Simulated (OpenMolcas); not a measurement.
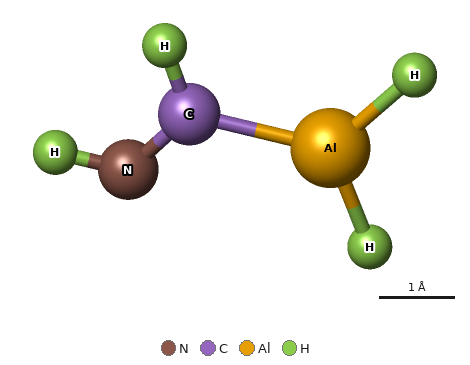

*The input geometry (ball-and-stick view, seen at a tilt). Sticks mark near contacts.*

## CH4AlN: optimise calculation

CH4AlN, SMILES N=[CH][AlH2], computed with B97-1/ANO-S-VDZ, RKS, PCM solvent ethylether (OpenMolcas 26.06).

The run did not end well. The geometry: force field.

Input file
```
&GATEWAY
 Coord
 7
 angstrom
 N       -1.419900      -0.700400      -0.008900
 C       -0.400800      -0.187800      -0.544400
 Al       1.018300       0.472400       0.599800
 H       -2.159400      -0.991100      -0.620800
 H       -0.280500      -0.152600      -1.640100
 H        0.889800       0.431800       2.200200
 H        2.413700       1.059800      -0.031500
 Basis = ANO-S-VDZ
 Group = NoSym
 RICD
 RF-Input
 PCM-Model
 Solvent=ethylether
 End of RF-Input
>>> EXPORT MOLCAS_MAXITER=30
>>> Do While

&SEWARD

&SCF
 Charge = 1
 KSDFT = HYB_GGA_XC_B97_1
 PrOrbitals = 1 1

&SLAPAF
>>> EndDo
```

Run as:
```bash
export MOLCAS_MEM=1860
pymolcas calc.inp > calc.log
```

Log
```
--- Start Module: gateway ---

                                              &GATEWAY

                       available to each process: 1.9 GB of memory, 1 thread

++    Symmetry information:
      ---------------------

                    Character Table for C1

                             E
                    a        1  x, y, xy, Rz, z, xz, Ry, yz, Rx, I
--

++    Basis set information:
      ----------------------

      Basis set label: N.ANO-S...3S2P.

      Electronic valence basis set:
      ------------------
      Associated Effective Charge   7.000000 au
      Associated Actual Charge      7.000000 au
      Nuclear Model: Point charge

      Shell  nPrim  nBasis  Cartesian Spherical Contaminant
         s      10       3        X
         p       6       2        X

      Basis set label: C.ANO-S...3S2P.

      Electronic valence basis set:
      ------------------
      Associated Effective Charge   6.000000 au
      Associated Actual Charge      6.000000 au
      Nuclear Model: Point charge

      Shell  nPrim  nBasis  Cartesian Spherical Contaminant
         s      10       3        X
         p       6       2        X

      Basis set label: AL.ANO-S...4S3P.

      Electronic valence basis set:
      ------------------
      Associated Effective Charge  13.000000 au
      Associated Actual Charge     13.000000 au
      Nuclear Model: Point charge

      Shell  nPrim  nBasis  Cartesian Spherical Contaminant
         s      13       4        X
         p      10       3        X

      Basis set label: H.ANO-S...2S.

      Electronic valence basis set:
      ------------------
      Associated Effective Charge   1.000000 au
      Associated Actual Charge      1.000000 au
      Nuclear Model: Point charge

      Shell  nPrim  nBasis  Cartesian Spherical Contaminant
         s       7       2        X
--

++    Molecular structure info:
      -------------------------

                    ************************************************
                    **** Cartesian Coordinates / bohr, angstrom ****
                    ************************************************

     Center  Label                x              y              z                     x              y              z
        1      N1              -2.683222      -1.323564      -0.016819             -1.419900      -0.700400      -0.008900
        2      C2              -0.757402      -0.354891      -1.028767             -0.400800      -0.187800      -0.544400
        3      AL3              1.924308       0.892707       1.133458              1.018300       0.472400       0.599800
        4      H4              -4.080675      -1.872908      -1.173142             -2.159400      -0.991100      -0.620800
        5      H5              -0.530068      -0.288372      -3.099340             -0.280500      -0.152600      -1.640100
        6      H6               1.681478       0.815984       4.157775              0.889800       0.431800       2.200200
        7      H7               4.561232       2.002732      -0.059526              2.413700       1.059800      -0.031500

                    ***************************************
                    *    InterNuclear Distances / bohr    *
                    ***************************************

               1 N1            2 C2            3 AL3           4 H4            5 H5            6 H6
    1 N1       0.000000
    2 C2       2.381418        0.000000
    3 AL3      5.240642        3.663780        0.000000
    4 H4       1.895187        3.656413        7.002060        0.000000
    5 H5       3.899953        2.084077        5.033437        4.339101        0.000000
    6 H6       6.407457        5.849727        3.035021        8.297664        7.666568        0.000000
    7 H7       7.971711        5.897939        3.099796        9.536418        6.356962        5.242803

               7 H7
    7 H7       0.000000

                    *******************************************
                    *    InterNuclear Distances / angstrom    *
                    *******************************************

               1 N1            2 C2            3 AL3           4 H4            5 H5            6 H6
    1 N1       0.000000
    2 C2       1.260192        0.000000
    3 AL3      2.773228        1.938789        0.000000
    4 H4       1.002890        1.934891        3.705330        0.000000
    5 H5       2.063766        1.102846        2.663580        2.296153        0.000000
    6 H6       3.390680        3.095542        1.606064        4.390935        4.056973        0.000000
    7 H7       4.218448        3.121055        1.640341        5.046455        3.363959        2.774372

               7 H7
    7 H7       0.000000

                    **************************************
                    *    Valence Bond Angles / degree    *
                    **************************************
                          Atom centers                 Phi
                      2 C2       1 N1       4 H4       117.06
                      1 N1       2 C2       5 H5       121.56

           ***************************************************************
           *              Valence Dihedral Angles / degree               *
           ***************************************************************
                    Atom centers                       Phi1     Phi2     Theta
           4 H4       1 N1       2 C2       5 H5        117.06   121.56    -6.04
--

            Nuclear Potential Energy             84.16308822 au

--- Stop Module: gateway /rc=_RC_ALL_IS_WELL_ ---

>>> EXPORT MOLCAS_MAXITER = 30

--- Start Module: seward ---

                                              &SEWARD

                       available to each process: 1.9 GB of memory, 1 thread

               SEWARD will generate:
                  Multipole Moment integrals up to order  2
                  Kinetic Energy integrals
                  Nuclear Attraction integrals (point charge)
                  One-Electron Hamiltonian integrals
                  Velocity integrals
                  Reaction Field integrals (PCM)
                  Orbital angular momentum around (  0.1211   0.0343   0.3127 )
                  Velocity quadrupole around (  0.1211   0.0343   0.3127 )
                  RI decomposed two-electron repulsion integrals stored Cholesky style
                   - acCD auxiliary basis
                   - CD Threshold:   1.00E-04

                   Integrals are discarded if absolute value <: 1.00E-14
                   Integral cutoff threshold is set to       <: 1.00E-16

            Nuclear Potential Energy             84.16308822 au

      Basis set specifications :
      Symmetry species         a
      Basis functions           39

--- Stop Module: seward /rc=_RC_ALL_IS_WELL_ ---

--- Start Module: scf ---

                                                &SCF

                       available to each process: 1.9 GB of memory, 1 thread

++    Input section:
      --------------

      Header of the integral files:

      Cartesian coordinates in angstrom:
      -----------------------------------------------------
      No.  Label        X            Y            Z
      -----------------------------------------------------
       1   N1        -1.41990000  -0.70040000  -0.00890000
       2   C2        -0.40080000  -0.18780000  -0.54440000
       3   AL3        1.01830000   0.47240000   0.59980000
       4   H4        -2.15940000  -0.99110000  -0.62080000
       5   H5        -0.28050000  -0.15260000  -1.64010000
       6   H6         0.88980000   0.43180000   2.20020000
       7   H7         2.41370000   1.05980000  -0.03150000
      -----------------------------------------------------
      Nuclear repulsion energy =   84.16308822
--

++    Orbital specifications:
      -----------------------

      Symmetry species               1
                                     a
      Frozen orbitals                0
 WrInp: Error in definition of molecular charge!
 Current implementation only allows double occupations.
 Tot_Charge    :   1.0000000000000000
 Tot_El_Charge :  -29.000000000000000
 Tot_Nuc_Charge:   30.000000000000000

--- Stop Module: scf /rc=-6 ---

>>> END DO

.########################.
.# Non-zero return code #.
.########################.

    Timing: Wall=1.17 User=0.98 System=0.18
```

What the run reported

```json
{"quantity": "outcome", "value": "ended with an error"}
{"quantity": "basis functions", "value": "39"}
{"quantity": "hardware", "value": "1 thread of Arm Neoverse V1, 24 GiB of memory available, shared host"}
{"quantity": "wall time", "value": "1.4 s"}
{"quantity": "peak memory", "value": "0.086 GiB"}
```

Some settings of this run were drawn to be unusual or wrong (dq set to 1 (from default)). The run ended with an error.
